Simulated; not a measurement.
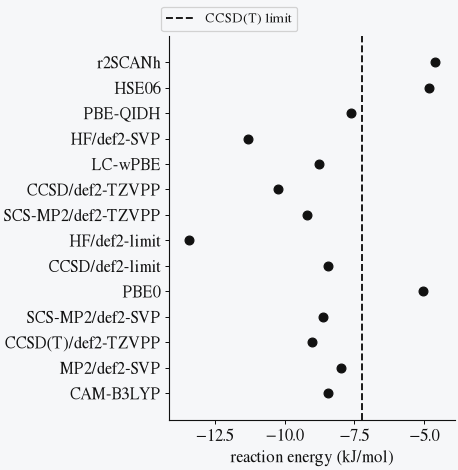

Electronic reaction energy of CH₄ClISi (C[SiH](Cl)I) + CH₃B₂Br (BrB1BC1) → CH₄BrClSi (C[SiH](Cl)Br) + CH₃B₂I (IB1BC1) (SMILES in brackets) at several levels (functionals in def2-TZVPP unless a basis is named), isolated molecules at PBE0-D4 triple-zeta geometries, minima by their frequencies, no zero-point or thermal terms. The line is frozen-core CCSD(T) at the basis limit (MP2 extrapolated from triple and quadruple zeta, plus CCSD(T) less MP2 in a smaller set). PBE-QIDH holds a correlation term that converges slowly with the basis, so part of the distance to the limit is basis error. No dispersion term is added to PBE-QIDH. The distance of HF/def2-SVP, CCSD/def2-TZVPP, SCS-MP2/def2-TZVPP, SCS-MP2/def2-SVP, CCSD(T)/def2-TZVPP and MP2/def2-SVP to the limit includes basis error. Core potentials past Kr.

> What do zero-point energy and temperature add?

Zero-point change 1.7 kJ/mol; at 298.15 K and 1 bar the CCSD(T) limit plus thermal terms gives an enthalpy of reaction of −6.3 and a free energy of −4.8 kJ/mol (harmonic PBE0-D4 modes, ideal gas).

> Give the values.

```csv
level,kJ/mol,less CCSD(T) limit
r2SCANh,−4.6,2.6
HSE06,−4.8,2.4
PBE-QIDH,−7.6,−0.4
HF/def2-SVP,−11.3,−4.1
LC-wPBE,−8.8,−1.5
CCSD/def2-TZVPP,−10.2,−3.0
SCS-MP2/def2-TZVPP,−9.2,−2.0
HF/def2-limit,−13.4,−6.2
CCSD/def2-limit,−8.4,−1.2
PBE0,−5.0,2.2
SCS-MP2/def2-SVP,−8.6,−1.4
CCSD(T)/def2-TZVPP,−9.0,−1.8
MP2/def2-SVP,−8.0,−0.7
CAM-B3LYP,−8.4,−1.2
CCSD(T) limit,−7.2,0.0
```

Note: no scalar relativity up to krypton; outer-core shells are correlated without core-valence functions, which makes the correlated values less sure; spin-orbit coupling is left out, and with I it can shift these values.
